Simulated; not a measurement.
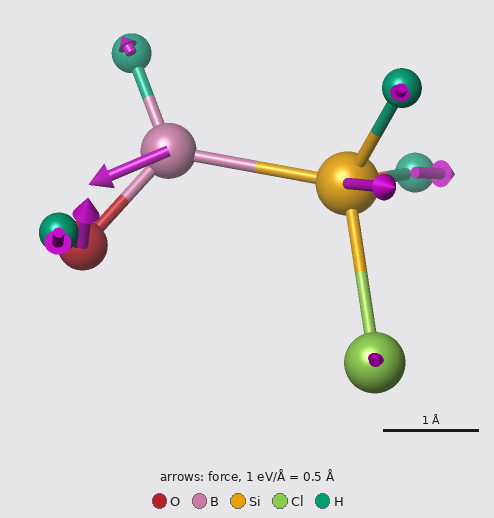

Starting geometry of BSiH4OCl with the computed forces as purple arrows. The picture is a ball-and-stick view, seen at a tilt.

The run was meant to prepare an end point of a later path (torsion) calculation, from a guessed geometry; whether the relaxed structure still is that end point isn't judged here.

These are results of RKS B3LYP-D4/6-31G* in the program, not measurements.

The input:
```yaml
crystal:
  periodic: [false, false, false]
  atoms:
    - { symbol: O, position_ang: [-1.4678, 1.2207, 0.0365] }
    - { symbol: B, position_ang: [-0.2327, 0.7592, 0.4934] }
    - { symbol: Si, position_ang: [0.6767, -0.5986, -0.533] }
    - { symbol: Cl, position_ang: [-0.5132, -1.17848, -2.17369] }
    - { symbol: H, position_ang: [-2.1845, 0.6652, 0.4311] }
    - { symbol: H, position_ang: [0.2449, 1.2029, 1.488] }
    - { symbol: H, position_ang: [0.8218, -1.84812, 0.31897] }
    - { symbol: H, position_ang: [1.97317, -0.17506, -0.94129] }
basis:
  gaussian: { orbitals: "6-31G*" }
hamiltonian:
  xc: b3lyp
  dispersion: d4
relax:
  f_tol: 0.015
  max_steps: 40
```

Command:
```bash
dft run input.yaml --threads 1 --pin off --max-ram 2048MiB --backend cpu --events-out ev --progress --plain --runs-dir out
```

What follows when this structure is relaxed?

Answer. It isn't relaxed: the largest force vector, on Si3, is 2.05 eV/Å. The final displacements follow the starting forces only in part (cosine between the two patterns 0.30). After 12 geometry steps the energy has fallen by 24.1 kcal/mol. Largest force component: 2 eV/Å at the start, 0.011 eV/Å at the end. H5 moves most after the best rigid fit: 0.87 Å. By element the largest moves are H 0.87 Å, O 0.37 Å, Cl 0.35 Å, B 0.21 Å, Si 0.10 Å. Among the contacts that change: B2–Si3 1.930 → 2.037 Å, Si3–H8 1.424 → 1.487 Å, O1–B2 1.395 → 1.348 Å, Si3–H7 1.519 → 1.486 Å. Bond angles that change, for instance: B2–Si3–Cl4 110.0° → 104.2°, B2–Si3–H7 109.0° → 114.6°, Cl4–Si3–H8 111.9° → 107.1°. Among other motions, groups turn about O1–B2 by about 90°. Cost: 29 s on 1 thread of Intel(R) Xeon(R) 6975P-C (Granite Rapids), with other jobs on the host, peak memory 0.17 GiB.
